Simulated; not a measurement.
# B3P: what a guessed cell relaxes into, part 3 of 3

Where does this trial cell of B3P go when cell and atoms are let free?

DFT PBE, scalar-relativistic, plane waves, PAW. Earlier steps stand in the parts before.

### 4 Full relaxation

The end of the coarse run is made exact in the group found at a tolerance of 0.06 Å and reduced to its primitive cell.

File input.yaml:

```yaml
crystal:
  lattice:
    - [5.3091964799, 0.0, 0.0]
    - [0.0, 5.3091964799, 0.0]
    - [0.0, 0.0, 5.3091964799]
  atoms:
    - { symbol: B, position: [0.3516045678, 0.0, 0.0] }
    - { symbol: B, position: [0.6483954322, 0.0, 0.0] }
    - { symbol: B, position: [0.0, 0.3516045678, 0.0] }
    - { symbol: B, position: [0.0, 0.6483954322, 0.0] }
    - { symbol: B, position: [0.0, 0.0, 0.3516045678] }
    - { symbol: B, position: [0.0, 0.0, 0.6483954322] }
    - { symbol: P, position: [0.0, 0.0, 0.0] }
    - { symbol: P, position: [0.5, 0.5, 0.5] }
basis:
  ecutwfc: 420
kpoints:
  mp_grid: { grid: [8, 8, 8] }
hamiltonian:
  xc: pbe
scf:
  occupations: { method: gaussian, width: 0.1 }
output:
  forces: true
  stress: true
  eigenvalues: true
  write_density: true
  write_potential: true
  elf: true
  volumetric_format: npy
relax:
  adjacent_minimum: "off"
  f_tol: 0.01
  max_steps: 80
  cell: { stress_tol: 0.05 }
```

Started as:

```sh
dft run input.yaml --threads 1 --pin off --max-ram 2560MiB --backend cpu --events-out ev --progress --plain --runs-dir out
```

Log:

```text
Warning: RAYON_NUM_THREADS=1 ignored (pool sized by the plan → 1); use --threads N
Engine: dft, aarch64-unknown-linux-gnu
Pseudopotentials: kind: paw
Pseudopotential: B, paw, valence charge 3, recommended cutoff 420 eV (normal), B.paw
Pseudopotential: P, paw, valence charge 5, recommended cutoff 420 eV (normal), P.paw
Functional definition: PBE
  parameter kappa = 0.804
  parameter beta = 0.06672455060314922
  exchange = pbe_x(kappa = kappa, mu = beta*pi^2/3)
  correlation = pbe_c(beta = beta)
Crystal: 8 atoms, lattice volume = 149.653 Å³
Basis set: ecut = 420 eV, 2945 PW (Γ), exchange–correlation on 72×72×72 points (8 copies of the dense FFT grid, shifted against one another)
Bands: 22, of which v1, the nominal top of the filled ones, is band 14 counted from 1 (13 counted from 0)
Symmetry: 48 space group operations
Space group: Pm-3m (ITA 221), of the structure as read, at distance tolerance 5.3e-5 Å
k-points: 35 of 512
Non-local potential: B, projectors of the file, l = 0: 2, l = 1: 2, l = 2: 1
Non-local potential: P, projectors of the file, l = 0: 2, l = 1: 2, l = 2: 2
PAW form: soft (Blöchl's): semilocal exchange-correlation on the pseudo side does not see the compensation charge
PAW one-centre angular grid: B, 110 points (default); XC on 64 Gauss nodes
PAW one-centre angular grid: P, 110 points (default); XC on 64 Gauss nodes
Initial density: superposition of atomic densities (neutral atoms: chi_scale 0, normalization atom), corrected by the library's trained network
Initial wavefunctions: pseudopotential atomic-orbital guess
Functional: x = pbe(κ = 0.804, μ = 0.2195149727645171), c = pbe(β = 0.06672455060314922)
SCF iter   1: F=—  HF=-2430.079881 eV  |F-HF|=—  |Δ(HF+E_count)|=         —  Δρ=3.16e-2  dr2=5.50e0  ethr=1.77e-3  ⟨swp⟩=7.4  Hψ=4707  notcnv=0
preconditioner: auto → Kerker (q_TF=auto, 2.063 Å⁻¹)  [metal: Δε(μ)=0.049 eV  Ē_g=7.243 eV  σ=0.100 eV  W_gap=0.27  n_scr=26 (ndim 8)  ℏωp=16.1 eV  f_vac=0.005  D(μ)=7.16/eV (n_scr^D=80)]
SCF iter   2: F=—  HF=-2429.512256 eV  |F-HF|=—  |Δ(HF+E_count)|=   5.68e-1  Δρ=6.78e-3  dr2=2.21e-1  ethr=1.77e-3  ⟨swp⟩=2.6  Hψ=1595  notcnv=0  defer=68
SCF iter   3: F=—  HF=-2429.484722 eV  |F-HF|=—  |Δ(HF+E_count)|=   2.75e-2  Δρ=3.46e-3  dr2=2.93e-2  ethr=7.89e-4  ⟨swp⟩=2.4  Hψ=1066  notcnv=0  defer=68
SCF iter   4: F=—  HF=-2429.485782 eV  |F-HF|=—  |Δ(HF+E_count)|=   1.06e-3  Δρ=5.38e-4  dr2=8.43e-4  ethr=1.05e-4  ⟨swp⟩=2.2  Hψ=1028  notcnv=0  defer=68
SCF iter   5: F=—  HF=-2429.485812 eV  |F-HF|=—  |Δ(HF+E_count)|=   3.05e-5  Δρ=1.96e-4  dr2=8.34e-5  ethr=3.01e-6  ⟨swp⟩=2.6  Hψ=1167  notcnv=0  defer=68
SCF iter   6: F=—  HF=-2429.485862 eV  |F-HF|=—  |Δ(HF+E_count)|=   5.03e-5  Δρ=4.78e-5  dr2=5.64e-6  ethr=2.98e-7  ⟨swp⟩=2.1  Hψ=1241  notcnv=0  defer=68
SCF iter   7: F=—  HF=-2429.485872 eV  |F-HF|=—  |Δ(HF+E_count)|=   9.37e-6  Δρ=1.27e-5  dr2=4.82e-7  ethr=2.01e-8  ⟨swp⟩=2.1  Hψ=1188  notcnv=0  defer=68
SCF iter   8: F=-2429.485873 eV  HF=-2429.485873 eV  |F-HF|=3.65e-8  |Δ(HF+E_count)|=   8.90e-7  Δρ=2.91e-6  dr2=1.54e-8  ethr=3.57e-10  ⟨swp⟩=18.8  Hψ=6904  notcnv=0
SCF 1 converged in 8 iterations: F = -2429.485873 eV  dr2 = 1.54e-8
relax step   1: F+E_penalty+E_count = -2429.48587262 eV  Δ(F+E_penalty+E_count) = +0.000e0 eV  max|allowed force component| = 1.160e-1 eV/Å  Δτ_max = 0.0000 Å  P = -0.407 GPa  Ω = 149.653 Å³  (8 SCF iters, dr2 threshold 1.00e-7 eV, accepted)
Crystal: 8 atoms, lattice volume = 149.230 Å³
Initial density: handed on by an earlier stage of this run
Initial wavefunctions: those handed on with the density
iter 1 solved again at ethr=1.51e-5 eV; its pass at ethr=3.10e-3 eV (dr2=4.24e-3 eV) is discarded
SCF iter   1: F=—  HF=-2429.487803 eV  |F-HF|=—  |Δ(HF+E_count)|=         —  Δρ=8.21e-4  dr2=4.20e-3  ethr=1.51e-5  ⟨swp⟩=1.0  Hψ=4194  notcnv=0
preconditioner: auto → Kerker (q_TF=auto, 2.064 Å⁻¹)  [metal: Δε(μ)=0.029 eV  Ē_g=7.103 eV  σ=0.100 eV  W_gap=0.16  n_scr=26 (ndim 8)  ℏωp=16.1 eV  f_vac=0.000  D(μ)=7.51/eV (n_scr^D=80)]
SCF iter   2: F=—  HF=-2429.487496 eV  |F-HF|=—  |Δ(HF+E_count)|=   3.06e-4  Δρ=2.15e-4  dr2=2.95e-4  ethr=1.50e-5  ⟨swp⟩=1.0  Hψ=770  notcnv=0
SCF iter   3: F=—  HF=-2429.487463 eV  |F-HF|=—  |Δ(HF+E_count)|=   3.39e-5  Δρ=7.21e-5  dr2=9.56e-6  ethr=1.05e-6  ⟨swp⟩=1.3  Hψ=780  notcnv=0
SCF iter   4: F=—  HF=-2429.487466 eV  |F-HF|=—  |Δ(HF+E_count)|=   2.99e-6  Δρ=2.01e-5  dr2=1.34e-6  ethr=3.41e-8  ⟨swp⟩=2.3  Hψ=1348  notcnv=0
iter 5 did not close the SCF: its close was put off for the readings that it lacked (scf_convergence_deferred on its scf_iter line)
SCF iter   5: F=-2429.487466 eV  HF=-2429.487466 eV  |F-HF|=4.62e-9  |Δ(HF+E_count)|=   2.94e-7  Δρ=5.41e-6  dr2=1.14e-7  ethr=4.78e-9  ⟨swp⟩=2.7  Hψ=1279  notcnv=0
SCF iter   6: F=-2429.487466 eV  HF=-2429.487466 eV  |F-HF|=2.20e-9  |Δ(HF+E_count)|=   4.95e-8  Δρ=2.45e-6  dr2=1.63e-8  ethr=4.07e-10  ⟨swp⟩=10.4  Hψ=6132  notcnv=0
SCF 2 converged in 6 iterations: F = -2429.487466 eV  dr2 = 1.63e-8
  Residual-converged pass: ⟨swp⟩=1.2  Hψ=927  notcnv=0  max |occ|·‖R‖ = 7.0e-9 eV (tolerance 1.0e-8 eV)  dr2=1.63e-8  dr2_onsite=2.14e-10  max |Δocc| = 3.8e-13
relax step   2: F+E_penalty+E_count = -2429.48746592 eV  Δ(F+E_penalty+E_count) = -1.593e-3 eV  max|allowed force component| = 6.278e-2 eV/Å  Δτ_max = 0.0010 Å  P = -0.228 GPa  Ω = 149.230 Å³  energy of the carried Pulay correction = +2.249e-4 eV  (6 SCF iters, dr2 threshold 8.00e-7 eV, accepted)
Crystal: 8 atoms, lattice volume = 148.700 Å³
iter 1 solved again at ethr=2.42e-5 eV; its pass at ethr=3.10e-3 eV (dr2=6.76e-3 eV) is discarded
SCF iter   1: F=—  HF=-2429.488870 eV  |F-HF|=—  |Δ(HF+E_count)|=         —  Δρ=1.04e-3  dr2=6.71e-3  ethr=2.42e-5  ⟨swp⟩=1.0  Hψ=4203  notcnv=0
preconditioner: auto → Kerker (q_TF=auto, 2.066 Å⁻¹)  [metal: Δε(μ)=0.031 eV  Ē_g=7.118 eV  σ=0.100 eV  W_gap=0.17  n_scr=26 (ndim 8)  ℏωp=16.1 eV  f_vac=0.000  D(μ)=7.47/eV (n_scr^D=80)]
SCF iter   2: F=—  HF=-2429.488384 eV  |F-HF|=—  |Δ(HF+E_count)|=   4.86e-4  Δρ=2.74e-4  dr2=4.81e-4  ethr=2.39e-5  ⟨swp⟩=1.0  Hψ=770  notcnv=0
SCF iter   3: F=—  HF=-2429.488355 eV  |F-HF|=—  |Δ(HF+E_count)|=   2.92e-5  Δρ=9.26e-5  dr2=1.60e-5  ethr=1.72e-6  ⟨swp⟩=1.4  Hψ=783  notcnv=0
SCF iter   4: F=—  HF=-2429.488342 eV  |F-HF|=—  |Δ(HF+E_count)|=   1.33e-5  Δρ=2.31e-5  dr2=1.74e-6  ethr=5.70e-8  ⟨swp⟩=2.4  Hψ=1375  notcnv=0
iter 5 did not close the SCF: its close was put off for the readings that it lacked (scf_convergence_deferred on its scf_iter line)
SCF iter   5: F=-2429.488342 eV  HF=-2429.488342 eV  |F-HF|=6.07e-9  |Δ(HF+E_count)|=   4.90e-7  Δρ=6.45e-6  dr2=1.60e-7  ethr=6.22e-9  ⟨swp⟩=2.8  Hψ=1254  notcnv=0
SCF iter   6: F=-2429.488342 eV  HF=-2429.488342 eV  |F-HF|=1.91e-9  |Δ(HF+E_count)|=   7.81e-8  Δρ=2.64e-6  dr2=1.76e-8  ethr=5.70e-10  ⟨swp⟩=10.2  Hψ=6293  notcnv=0
SCF 3 converged in 6 iterations: F = -2429.488342 eV  dr2 = 1.76e-8
relax step   3: F+E_penalty+E_count = -2429.48834241 eV  Δ(F+E_penalty+E_count) = -8.765e-4 eV  max|allowed force component| = 1.366e-3 eV/Å  Δτ_max = 0.0012 Å  P = +0.001 GPa  Ω = 148.700 Å³  energy of the carried Pulay correction = +5.077e-4 eV  (6 SCF iters, dr2 threshold 2.46e-7 eV, accepted)
Initial wavefunctions: pseudopotential atomic-orbital guess (no wavefunctions were taken with the density)
iter 1 solved again at ethr=7.24e-7 eV; its pass at ethr=3.10e-3 eV (dr2=2.03e-4 eV) is discarded
SCF iter   1: F=—  HF=-2429.487835 eV  |F-HF|=—  |Δ(HF+E_count)|=         —  Δρ=1.04e-5  dr2=5.27e-8  ethr=7.24e-7  ⟨swp⟩=3.6  Hψ=6836  notcnv=0
eigensolver tolerance schedule: the retry pair's looser diagonalisation over-reported the residual by 3845.13 of it (diagonalisation noise at 8.84 of the residual, at the tolerance the schedule requests for it); recorded, not acted on — ethr = c·dr2/N_el stays at c = 1.0e-1
preconditioner: auto → Kerker (q_TF=auto, 2.066 Å⁻¹)  [metal: Δε(μ)=0.043 eV  Ē_g=7.114 eV  σ=0.100 eV  W_gap=0.23  n_scr=26 (ndim 8)  ℏωp=16.1 eV  f_vac=0.000  D(μ)=7.48/eV (n_scr^D=80)]
SCF iter   2: F=—  HF=-2429.487817 eV  |F-HF|=—  |Δ(HF+E_count)|=   1.82e-5  Δρ=5.94e-6  dr2=1.91e-8  ethr=1.88e-10  ⟨swp⟩=4.0  Hψ=1941  notcnv=0
SCF iter   3: F=—  HF=-2429.487817 eV  |F-HF|=—  |Δ(HF+E_count)|=   4.66e-8  Δρ=2.58e-6  dr2=4.97e-9  ethr=6.83e-11  ⟨swp⟩=2.7  Hψ=1302  notcnv=0
SCF iter   4: F=—  HF=-2429.487817 eV  |F-HF|=—  |Δ(HF+E_count)|=   1.32e-8  Δρ=6.19e-7  dr2=7.44e-10  ethr=1.77e-11  ⟨swp⟩=2.0  Hψ=1244  notcnv=0
SCF iter   5: F=—  HF=-2429.487817 eV  |F-HF|=—  |Δ(HF+E_count)|=  5.83e-10  Δρ=2.29e-7  dr2=1.02e-10  ethr=2.66e-12  ⟨swp⟩=2.2  Hψ=1047  notcnv=0
SCF iter   6: F=-2429.487817 eV  HF=-2429.487817 eV  |F-HF|=5.00e-12  |Δ(HF+E_count)|=  1.58e-10  Δρ=5.96e-8  dr2=7.43e-12  ethr=1.00e-12  ⟨swp⟩=10.4  Hψ=4482  notcnv=0
SCF 4 converged in 6 iterations: F = -2429.487817 eV  dr2 = 7.43e-12
relax step   4: F+E_penalty+E_count = -2429.48781700 eV  Δ(F+E_penalty+E_count) = +5.254e-4 eV  max|allowed force component| = 1.514e-3 eV/Å  Δτ_max = 0.0000 Å  P = -0.003 GPa  Ω = 148.700 Å³  stress off target by 3.35e-3 GPa  SCF on the basis re-selected at this cell (its energy is not comparable with the rows above)  (6 SCF iters)
basis re-selected at this cell: Δ(F+E_penalty+E_count) = +5.254e-4 eV, ΔP = -0.005 GPa vs the last step (what re-selecting the basis moved, of the pressure what is left beyond the Pulay correction that the steps carried, after the strain that the cell walked since its last selection, with what the two solves' SCF thresholds leave and, on support functions, any second-order correction that the steps lacked; it is no measure of the basis error at this ecutwfc). This SCF's stress stands 3.35e-3 GPa from its target on what of the cell is left free (relax.cell.stress_tol is 5.00e-2 GPa) and its largest allowed force component is 1.51e-3 eV/Å (relax.f_tol is 1.00e-2 eV/Å): within both
SCF converged after 6 iterations
Free energy (F): -2429.487817 eV
Harris-Foulkes:  -2429.487817 eV  (|F-HF|=5.00e-12)
Internal energy: -2429.450434 eV  (E = F + TS)
E sigma→0 (E₀):  -2429.469126 eV
Entropy (-TS):   -0.037383 eV (-4.673 meV/atom)
Fermi energy:    2.314613 eV
--- Per-component energies (eV) ---
  E_band       = -81.798832
  E_kinetic    = 396.929948
  E_local      = -696.697379  (includes V_loc(G=0)·N_el)
  E_nonlocal   = 149.720699
  E_hartree    = 213.493824
  E_xc         = -298.992265
  E_vxc        = -327.674134  (∫ρ·V_xc dr)
  E_paw        = -1609.989009  (= ΣΔE_a)
  E_vpaw       = -31.065563  (= ΣTr[D̂ρ^β])
  E_aug_tail   = -0.000006  (compensation charges beyond the density's cutoff)
  E_ewald      = -583.916246
  E_smearing   = -0.037383  (= −TS)
  E_closure    = -0.000000  (closes the sum)
  Σ components = -2429.487817   (vs F -2429.487817, Δ=0.00e0)
--- Forces (eV/Å), atoms counted from 1 ---
  atom   1  B      0.00151410    -0.00000000     0.00000000
  atom   2  B     -0.00151410     0.00000000    -0.00000000
  atom   3  B     -0.00000000     0.00151410    -0.00000000
  atom   4  B      0.00000000    -0.00151410     0.00000000
  atom   5  B      0.00000000     0.00000000     0.00151410
  atom   6  B     -0.00000000    -0.00000000    -0.00151410
  atom   7  P     -0.00000000     0.00000000    -0.00000000
  atom   8  P      0.00000000     0.00000000    -0.00000000
  max |Σ_I F_I| component: 1.17e-16 eV/Å
--- Stress (GPa, compression-positive) ---
       -0.003347       0.000000       0.000000
        0.000000      -0.003347      -0.000000
        0.000000      -0.000000      -0.003347
  P = ⅓ Tr σ = -0.0033 GPa (-0.033 kbar)
--- Band table (eV; the first three rows and the last of 35) ---
  k-point 0: bands = ["-11.9330", "-6.5763", "-5.3650", "-5.3650", "-5.3650", "-5.0186", "-5.0186", "-4.6444", "1.5563", "1.5563", "1.5563", "2.6343", "2.6343", "2.6343", "2.8357", "2.8357", "2.9314", "2.9314", "2.9314", "3.9202", "3.9202", "3.9202"]
  k-point 1: bands = ["-11.9230", "-6.6114", "-5.7361", "-5.3521", "-5.3521", "-5.0154", "-4.8043", "-4.3764", "1.3771", "1.3771", "1.6009", "2.2705", "2.2705", "2.5785", "2.6739", "2.8438", "2.9394", "3.3730", "3.3730", "3.7701", "4.1597", "4.1597"]
  k-point 2: bands = ["-11.8985", "-6.7534", "-6.0056", "-5.3202", "-5.3202", "-5.0074", "-4.8514", "-3.7088", "0.9371", "0.9371", "1.7271", "2.2460", "2.2460", "2.2550", "2.4581", "2.8544", "2.9588", "3.3064", "3.3064", "3.4275", "5.1273", "5.1273"]
  k-point 34: bands = ["-11.7330", "-6.5982", "-6.5982", "-6.5982", "-6.3633", "-2.7904", "-2.7904", "-2.7904", "-0.7647", "-0.7647", "-0.7647", "1.2244", "1.2244", "2.8248", "2.8248", "2.8248", "4.2481", "4.2481", "4.2481", "5.6659", "7.5883", "7.5883"]
--- Relaxed structure (3 steps of the walk, 3 accepted, 1 SCFs on fresh bases) ---
  F+E_penalty+E_count = -2429.48781700 eV   max|allowed force component| = 1.514e-3 eV/Å   (the final SCF, on the basis selected at the relaxed cell)
  cell:  # Å, volume = 148.6996 Å³
    - [5.297894222659337, 2.0222264416065976e-33, 4.81482486096809e-35]
    - [1.8938311119807817e-33, 5.297894222659337, -8.024708101613482e-36]
    - [3.209883240645393e-35, -1.6049416203226965e-35, 5.297894222659337]
  atoms:
    - { symbol: B, position: [0.35119565186188273, 2.042121018858837e-20, 5.668024435520113e-36] }
    - { symbol: B, position: [0.6488043481381173, 2.042121018858802e-20, -1.8893414785067043e-36] }
    - { symbol: B, position: [2.552651273573498e-20, 0.35119565186188273, 5.762491509445448e-36] }
    - { symbol: B, position: [2.5526512735735196e-20, 0.6488043481381173, -1.889341478506704e-36] }
    - { symbol: B, position: [2.5526512735735138e-20, 2.04212101885882e-20, 0.35119565186188273] }
    - { symbol: B, position: [2.552651273573514e-20, 2.042121018858819e-20, 0.6488043481381173] }
    - { symbol: P, position: [2.552651273573507e-20, 2.0421210188588187e-20, 1.6248336715157656e-35] }
    - { symbol: P, position: [0.5, 0.5, 0.5] }
```

Run time: 36 s. Hardware: 1 thread of Arm Neoverse V2, shared host; peak memory 0.41 GiB.

Relaxation path:

```csv
step,E - E(step 1) (eV/cell),largest force component (eV/Å),pressure (GPa),volume (Å³)
1,0.0000,0.1160,-0.41,149.65
2,-0.0016,0.0628,-0.23,149.23
3,-0.0025,0.0014,0.00,148.70
4,-0.0019,0.0015,0.00,148.70
```

Step 1 is the start. Step 4 repeats the geometry before it on a plane-wave basis chosen anew for that cell, so its energy need not be comparable with the rows above.

|  | before | after | change |
| --- | --- | --- | --- |
| a (Å) | 5.309 | 5.298 | -0.2 % |
| b (Å) | 5.309 | 5.298 | -0.2 % |
| c (Å) | 5.309 | 5.298 | -0.2 % |
| volume (Å³/atom) | 18.71 | 18.59 | -0.6 % |
| shortest distance (Å) | 1.576 | 1.577 | +0.1 % |
| space group (0.01 Å) | Pm-3m | Pm-3m | same |

The run keeps the 48 symmetry operations of the start, so it could not have lowered the symmetry.

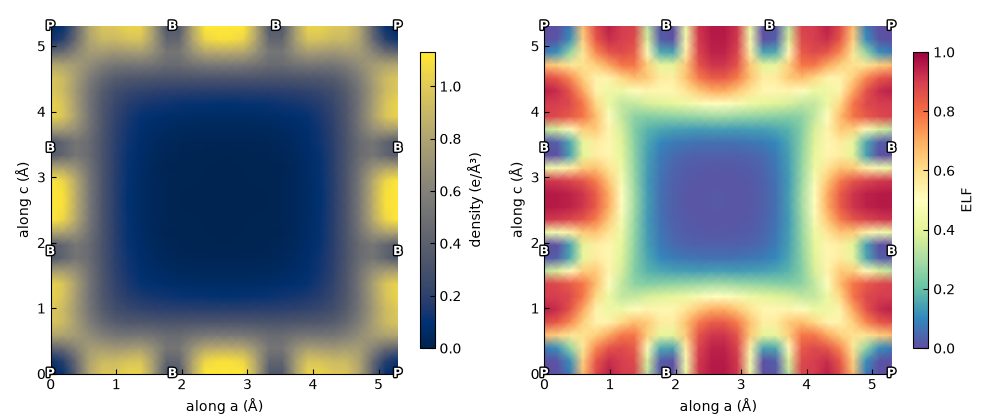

Density (left) and ELF (right) in a lattice plane of the grid's cell (edges 5.30 and 5.30 Å, at 0.000 of the third edge), which holds B and P. Only atoms in the plane are labelled. Both are smooth fields of the valence electrons: close to the nuclei they are not physical.

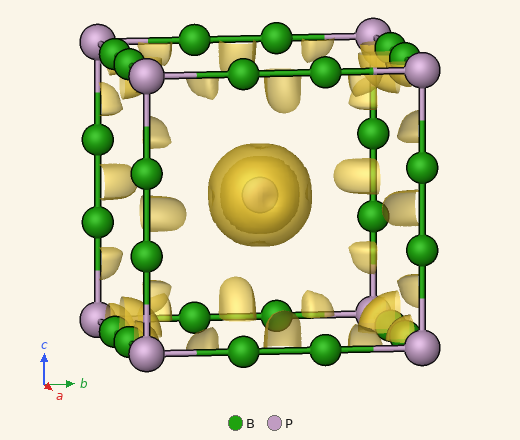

Surface of ELF = 0.85, drawn in one cell.

The highest ELF values outside the cores: 0.96 on the B–B line, 0.7 Å from B; 0.95 on the B–P line, 0.9 Å from B; 0.87 in the shell around P, 0.8 Å from P.

### 5 Variant: xc_grid 2, xc rpbe, occupations.method tetrahedron_uncorrected, width left out

File input.yaml:

```yaml
crystal:
  lattice:
    - [5.2978942227, 0.0, 0.0]
    - [0.0, 5.2978942227, 0.0]
    - [0.0, 0.0, 5.2978942227]
  atoms:
    - { symbol: B, position: [0.3511956519, 0.0, 0.0] }
    - { symbol: B, position: [0.6488043481, 0.0, 0.0] }
    - { symbol: B, position: [0.0, 0.3511956519, 0.0] }
    - { symbol: B, position: [0.0, 0.6488043481, 0.0] }
    - { symbol: B, position: [0.0, 0.0, 0.3511956519] }
    - { symbol: B, position: [0.0, 0.0, 0.6488043481] }
    - { symbol: P, position: [0.0, 0.0, 0.0] }
    - { symbol: P, position: [0.5, 0.5, 0.5] }
basis:
  ecutwfc: 420
  xc_grid: 2
kpoints:
  mp_grid: { grid: [8, 8, 8] }
hamiltonian:
  xc: rpbe
scf:
  occupations: { method: tetrahedron_uncorrected }
output:
  forces: true
  eigenvalues: true
  stress: true
```

Started as:

```sh
dft run input.yaml --threads 1 --pin off --max-ram 2560MiB --backend cpu --events-out ev --progress --plain --runs-dir out
```

Log, shortened:

```text
Warning: RAYON_NUM_THREADS=1 ignored (pool sized by the plan → 1); use --threads N
[...]
[... 3 set-up lines as earlier in the session ...]
Functional definition: RPBE
[...]
Crystal: 8 atoms, lattice volume = 148.700 Å³
[...]
  atom   5  B     -0.00000000     0.00000000    -0.02177587
  atom   6  B     -0.00000000     0.00000000     0.02177587
  atom   7  P     -0.00000000     0.00000000     0.00000000
  atom   8  P      0.00000000    -0.00000000    -0.00000000
[...]
--- Stress (GPa, compression-positive) ---
        1.456647      -0.000000       0.000000
       -0.000000       1.456647       0.000000
        0.000000       0.000000       1.456647
  P = ⅓ Tr σ = 1.4566 GPa (14.566 kbar)
--- Band table (eV; the first three rows and the last of 35) ---
[... band rows left out ...]
[...]
```

Wall time 9 s (1 thread of Arm Neoverse V2, shared host); peak memory 0.38 GiB.

```tsv
run	ending	energy change	pressure (GPa)	gap (eV)	force (eV/Å)	cycles	time
step 4	converged	-	0.0	0.00	0.00	-	36 s
variant	converged	not comparable	1.5	0.00	0.02	10	9 s
```

After a change of functional the difference of the totals has no physical meaning; the pressure goes from 0.0 to 1.5 GPa and the largest force goes from 0.00 to 0.02 eV/Å. The smearing changed too.

### 6 What came out

The summary covers parts 1 to 3. Changes of volume or cell count from the first structure of part 1.

| quantity | value |
| --- | --- |
| symmetry at the end (tolerance 0.05 Å) | space group Pm-3m (No. 221) |
| conventional cell | a = 5.298 Å, b = 5.298 Å, c = 5.298 Å, α = 90.00°, β = 90.00°, γ = 90.00° |
| volume | 18.59 Å³/atom |
| energy over the elements, black P | +2.17 eV/atom |
| gap on the mesh | none (metal) |

The space group Pm-3m (No. 221) is kept, and the volume per atom grows by 53.3 % from the first guess. With a positive formation energy it can't be a ground state. No finished test with a distortion of lower symmetry is shown, so the end may be a saddle point. Where forces pass 15 eV/Å atoms stand far too close, the PAW spheres overlap strongly and those numbers are rough.
